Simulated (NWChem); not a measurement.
**Run report: H2O, single-point calculation**

H2O, SMILES O, computed with B3LYP/def2-TZVP, RKS, dispersion D3(0) (NWChem 7.3.0).

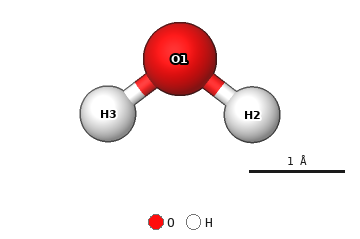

Figure 1. The structure as given in the input (ball-and-stick view, seen on its broad side; atoms are numbered from 1 in the order of the input). Bond lengths as drawn: H–O 0.96 Å.

Input file:
```
start struct
title "H2O B3LYP"
memory total 2200 mb

geometry units au noautosym nocenter noautoz
O  -0.57202010  0.37832317 -0.26569549
H   0.88155724  1.03632581  0.59583065
H  -0.30953714 -1.41464898 -0.33013515
end

basis spherical bse
O library def2-TZVP
H library def2-TZVP
end

dft
xc b3lyp
mult 1
disp vdw 3
grid fine
convergence energy 1e-08
iterations 100
mulliken
print low
end

task dft energy
```

Launched with:
```bash
nwchem struct.nw > struct.out
```

Output:
```
Northwest Computational Chemistry Package (NWChem) 7.3.0
             --------------------------------------------------------

           Job information
           ---------------

    nwchem branch   = 7.3.0
    use scalapack   = T
    input           = struct.nw
    prefix          = struct.
    data base       = ./struct.db
    status          = startup
    nproc           =        1

           Memory information
           ------------------

    heap     =     72089594 doubles =      550.0 Mbytes
    stack    =     72089599 doubles =      550.0 Mbytes
    global   =    144179200 doubles =     1100.0 Mbytes (distinct from heap & stack)
    total    =    288358393 doubles =     2200.0 Mbytes
    verify   = yes
    hardfail = no

           Directory information
           ---------------------

  0 permanent = .
  0 scratch   = .

                                NWChem Input Module
                                -------------------

                                     H2O B3LYP
                                     ---------

                             Geometry "geometry" -> ""
                             -------------------------

 Output coordinates in a.u. (scale by  1.000000000 to convert to a.u.)

  No.       Tag          Charge          X              Y              Z
 ---- ---------------- ---------- -------------- -------------- --------------
    1 O                    8.0000    -0.57202010     0.37832317    -0.26569549
    2 H                    1.0000     0.88155724     1.03632581     0.59583065
    3 H                    1.0000    -0.30953714    -1.41464898    -0.33013515

      Atomic Mass
      -----------

      O                 15.994910
      H                  1.007825

 Effective nuclear repulsion energy (a.u.)       9.1713007378

            Nuclear Dipole moment (a.u.)
            ----------------------------
        X                 Y               Z
 ---------------- ---------------- ----------------
    -4.0041407000     2.6482621900    -1.8598684200

            XYZ format geometry
            -------------------
     3
 geometry
 O                    -0.30270002     0.20020001    -0.14060001
 H                     0.46650004     0.54840004     0.31530002
 H                    -0.16380001    -0.74860006    -0.17470001

 ==============================================================================
                                internuclear distances
 ------------------------------------------------------------------------------
       center one      |      center two      | atomic units |       a.u.
 ------------------------------------------------------------------------------
    2 H                |   1 O                |     1.81331  |     1.81331
    3 H                |   1 O                |     1.81323  |     1.81323
 ------------------------------------------------------------------------------
                         number of included internuclear distances:          2
 ==============================================================================

 ==============================================================================
                                 internuclear angles
 ------------------------------------------------------------------------------
        center 1       |       center 2       |       center 3       |  degrees
 ------------------------------------------------------------------------------
    2 H                |   1 O                |   3 H                |   105.05
 ------------------------------------------------------------------------------
                            number of included internuclear angles:          1
 ==============================================================================

                      Basis "ao basis" -> "" (spherical)
                      -----
  [basis functions not shown]

 Summary of "ao basis" -> "" (spherical)
 ------------------------------------------------------------------------------
       Tag                 Description            Shells   Functions and Types
 ---------------- ------------------------------  ------  ---------------------
 O                         def2-TZVP                11       31   5s3p2d1f
 H                         def2-TZVP                 4        6   3s1p

                                 NWChem DFT Module
                                 -----------------

                                     H2O B3LYP

  Caching 1-el integrals
   Time after variat. SCF:      0.1

     ---------------------------------------------
      Total Density - Mulliken Population Analysis
     ---------------------------------------------

    Atom       Charge   Shell Charges
 -----------   ------   -------------------------------------------------------
    1 O    8     8.90   0.79  1.18  0.60  0.93  0.27  2.01  2.16  0.94  0.00  0.01  0.00
    2 H    1     0.55   0.20  0.25  0.06  0.04
    3 H    1     0.55   0.20  0.25  0.06  0.04
   Time prior to 1st pass:      0.1

           Memory utilization after 1st SCF pass:
           Heap Space remaining (MW):       38.02            38015946
          Stack Space remaining (MW):       72.09            72089236

   convergence    iter        energy       DeltaE   RMS-Dens  Diis-err    time
 ---------------- ----- ----------------- --------- --------- ---------  ------
 d= 0,ls=0.0,diis     1    -76.4229501267 -8.56D+01  1.37D-02  4.22D-01     0.2
 d= 0,ls=0.0,diis     2    -76.4091406024  1.38D-02  7.27D-03  6.24D-01     0.3
 d= 0,ls=0.0,diis     3    -76.4615501228 -5.24D-02  9.72D-04  1.87D-02     0.5
 d= 0,ls=0.0,diis     4    -76.4629635212 -1.41D-03  1.05D-04  2.33D-04     0.6
 d= 0,ls=0.0,diis     5    -76.4629824652 -1.89D-05  1.30D-05  1.85D-06     0.7
 d= 0,ls=0.0,diis     6    -76.4629826356 -1.70D-07  9.99D-07  5.25D-09     0.9
 d= 0,ls=0.0,diis     7    -76.4629826362 -6.33D-10  1.02D-07  1.04D-11     1.0

         Total DFT energy =      -76.462982636200
      One electron energy =     -123.068333810918
           Coulomb energy =       46.777978109913
    Exchange-Corr. energy =       -9.343919449793
 Nuclear repulsion energy =        9.171300737834

    Dispersion correction =       -0.000008223236

 Numeric. integr. density =       10.000000207391

     Total iterative time =      0.9s

     ---------------------------------------------
      Total Density - Mulliken Population Analysis
     ---------------------------------------------

    Atom       Charge   Shell Charges
 -----------   ------   -------------------------------------------------------
    1 O    8     8.63   0.79  1.18  0.60  0.89  0.35  1.93  1.84  1.03  0.00  0.02  0.00
    2 H    1     0.69   0.26  0.33  0.05  0.05
    3 H    1     0.69   0.26  0.33  0.05  0.05

     -------------------------------------------
      Total Density - Lowdin Population Analysis
     -------------------------------------------

    Atom       Charge   Shell Charges
 -----------   ------   -------------------------------------------------------
    1 O    8     8.31   0.87  1.09  0.54  0.62  0.34  1.76  1.92  1.13  0.00  0.03  0.00
    2 H    1     0.85   0.26  0.33  0.10  0.16
    3 H    1     0.85   0.26  0.33  0.10  0.16

 Task  times  cpu:        1.0s     wall:        1.0s
 Total times  cpu:        1.0s     wall:        1.0s
```

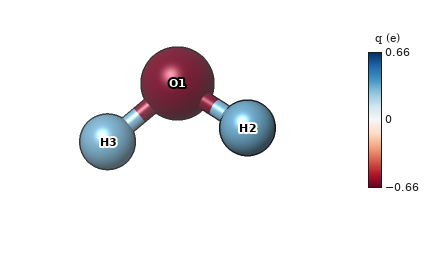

Figure 2. Mulliken charges, as the colour of each atom (ball-and-stick view, seen at a tilt; atoms are numbered from 1 in the order of the input). By element: O −0.63 and H +0.31 e.

Results in brief:

| quantity | value |
| --- | --- |
| outcome | converged |
| total energy | −76.462983 hartree |
| dispersion energy | −0.000008 hartree |
| hardware | 1 thread of Intel Xeon (Granite Rapids), 16 GiB of memory available, shared host |
| wall time | 1.6 s |
| peak memory | 0.11 GiB |
